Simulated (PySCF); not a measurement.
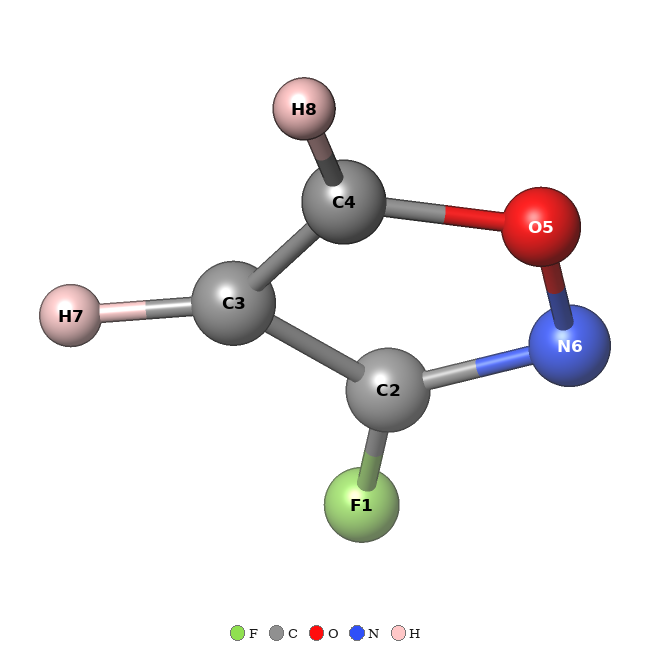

Distant atoms are faded towards the background colour. Computed geometry: PBE0-D3(BJ)/def2-SVP optimisation. No frequency run is at hand to confirm it as a minimum.

> What is the conformation of the ring C2–C3–C4–O5–N6?

It is planar. The Cremer–Pople amplitude Q is 0.00 Å.

> Give the torsion angles round the ring, beginning with the bond from its second to its third atom.

0°, 0°, 0°, 0°, 0°.

The PBE0-D3(BJ)/def2-SVP geometry optimisation behind this (8 atoms in its input) took 27 s (wall time) on one thread (processor not recorded).
